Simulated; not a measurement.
C$_{2}$H$_{4}$NSi: several calculations on one system

Part 1: Relaxation

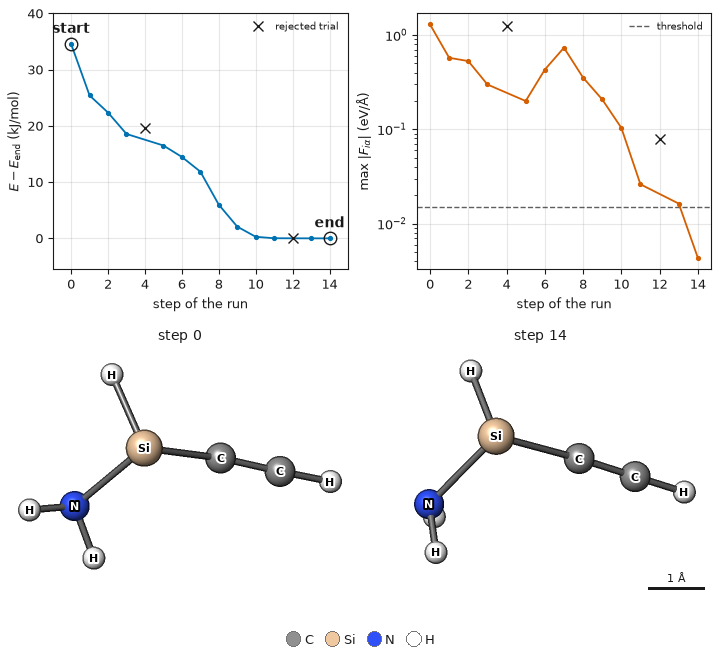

First and last geometry of a relaxation of C₂H₄NSi (charge −1), with the history of the run. Style: ball-and-stick. Shown at a tilt.

The run was meant to prepare an end point of a later path (torsion) calculation, from a guessed geometry; whether the relaxed structure still is that end point isn't judged here.

Computed with RKS PBE0-D4/def2-SVP. (no spin polarisation; force threshold 0.015 eV/Å; at most 40 steps)

> Did the run converge, and what did it change?

It converged. After 12 accepted moves (14 points after the start) the energy has fallen by 34.6 kJ/mol. The largest force component goes from 1.3 to 0.0043 eV/Å. The line search rejected the trial steps at points 4, 12 of the run, counted from 0. An H atom moves most after the best rigid fit: 1.16 Å. Largest moves by element: H 1.16 Å, N 0.31 Å, Si 0.28 Å, C 0.21 Å. Among the contacts that change: C–Si 1.863 → 1.925 Å, H–Si 1.515 → 1.547 Å, C–C 1.210 → 1.230 Å, C–H 1.062 → 1.074 Å. Among the angles between lasting bonds that change: C–C–Si 161.7° → 173.5°, C–Si–H 101.2° → 93.5°, C–C–H 175.2° → 179.5°. Among other motions, groups turn about N–Si by about 95°.

Limits of the set-up: the basis has no diffuse functions, which an anion needs.

Part 2: Relaxation

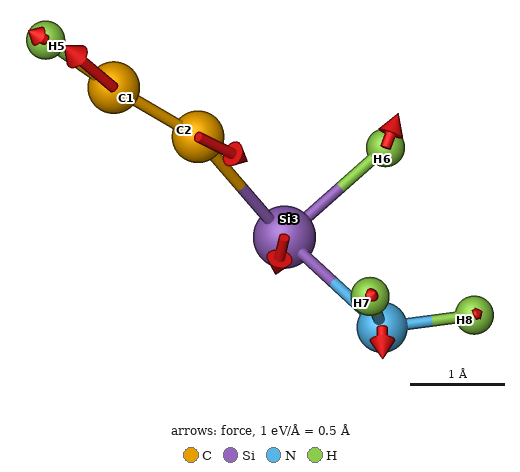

Starting geometry of C₂H₄NSi (charge −1) with the computed forces as red arrows. A ball-and-stick model, seen from a free direction.

The run was meant to prepare an end point of a later path (torsion) calculation, from a guessed geometry; whether the relaxed structure still is that end point isn't judged here.

These are results of an electronic-structure code, RKS PBE0-D4/def2-SVP, not measurements.

Input file:
```yaml
crystal:
  periodic: [false, false, false]
  atoms:
    - { symbol: C, position_ang: [-0.09675, 1.96629, -1.20392] }
    - { symbol: C, position_ang: [0.13726, 1.09694, -0.39532] }
    - { symbol: Si, position_ang: [0.93677, -0.34789, 0.46757] }
    - { symbol: "N", position_ang: [-0.47908, -1.49625, 0.54091] }
    - { symbol: H, position_ang: [-0.36783, 2.75492, -1.86088] }
    - { symbol: H, position_ang: [0.88598, 0.10609, 1.91249] }
    - { symbol: H, position_ang: [-1.31485, -1.04824, 0.17923] }
    - { symbol: H, position_ang: [-0.68382, -1.74779, 1.50219] }
total_charge: -1
basis:
  gaussian: { orbitals: def2-SVP }
hamiltonian:
  xc: pbe0
  dispersion: d4
relax:
  f_tol: 0.015
  max_steps: 40
```

Launched with:
```bash
dft run input.yaml --threads 1 --pin off --max-ram 2048MiB --backend cpu --events-out ev --progress --plain --runs-dir out
```

### What follows when this structure is relaxed?

It isn't relaxed: the largest force vector, on C1, is 1.80 eV/Å. The final displacements have little in common with the starting forces (cosine between the two patterns 0.03). The largest move after the best rigid fit is that of H8, 0.87 Å. Largest moves by element: H 0.87 Å, N 0.19 Å, C 0.17 Å, Si 0.12 Å. Among the contacts that change: Si3–H6 1.515 → 1.564 Å, C2–Si3 1.863 → 1.909 Å, C1–C2 1.210 → 1.229 Å, C1–H5 1.062 → 1.074 Å. Among the angles between lasting bonds that change: C1–C2–Si3 161.7° → 173.6°, C2–Si3–H6 101.2° → 92.9°, Si3–N4–H7 110.3° → 116.4°. Among other motions, groups turn about Si3–N4 by about 70°. The energy falls by 0.327 eV in 11 accepted moves (12 points after the start). Largest force component: 1.3 eV/Å at the start, 0.0052 eV/Å at the end. The line search rejected the trial step at point 7 of the run, counted from 0. The run took 31 s on 1 thread of Arm Neoverse V2, with other jobs on the host, peak memory 0.15 GiB.

Limits of the set-up: the basis has no diffuse functions, which an anion needs.

Part 3: Path

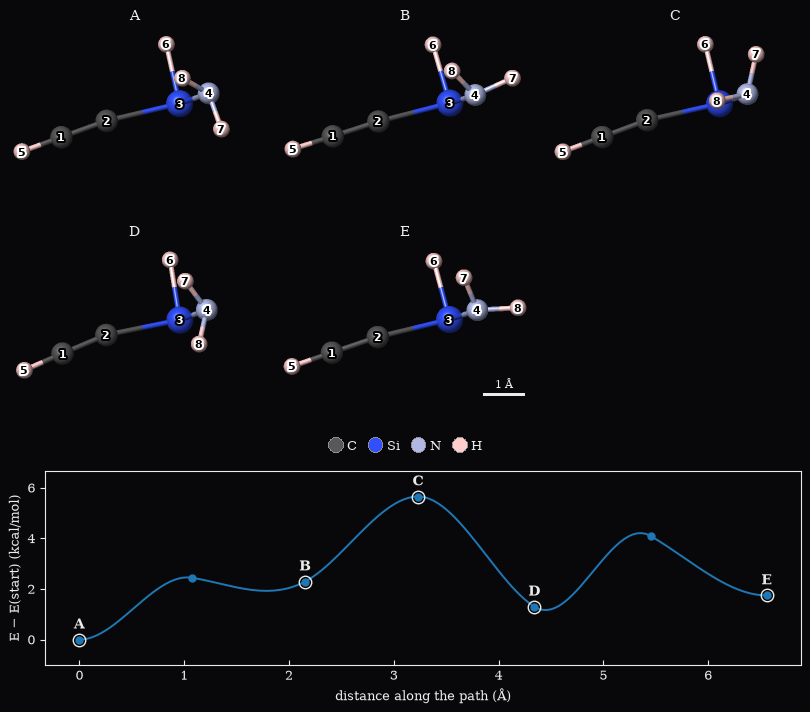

A nudged-elastic-band calculation for C₂H₄NSi (charge −1). Images are numbered from 0 (start) to 6 (end). Frames A to E are images 0, 2, 3, 4, 6. A ball-and-stick model, seen from a free direction.

Theory: RKS PBE0-D4/def2-SVP. Set-up: 5 movable images; climbing image; force threshold 0.05 eV/Å; iteration limit 60; starting path through a guess of the saddle point.

Question: What happens along the path, and what is the barrier?

Answer: Relative to the start the highest point is image 3 at +5.65 kcal/mol and the end lies at +1.75 kcal/mol, but the profile dips to +1.30 kcal/mol at image 4 on the way, so the process runs in steps. The path has more than one stage, and so few images may leave a stage unresolved. No bond forms or breaks between the ends. Bond angles that change up to the highest image, for instance: Si3–N4–H8 113.9° → 108.1°, C2–Si3–N4 100.9° → 98.4°. The band converged in 22 iterations. The largest component of the band force went from 230 to 0.033 eV/Å. The climbing image converged on the top of the path. Its vibrational analysis gives one imaginary mode (315i cm⁻¹), as a transition state must have.

Limits of the set-up: the basis has no diffuse functions, which an anion needs.
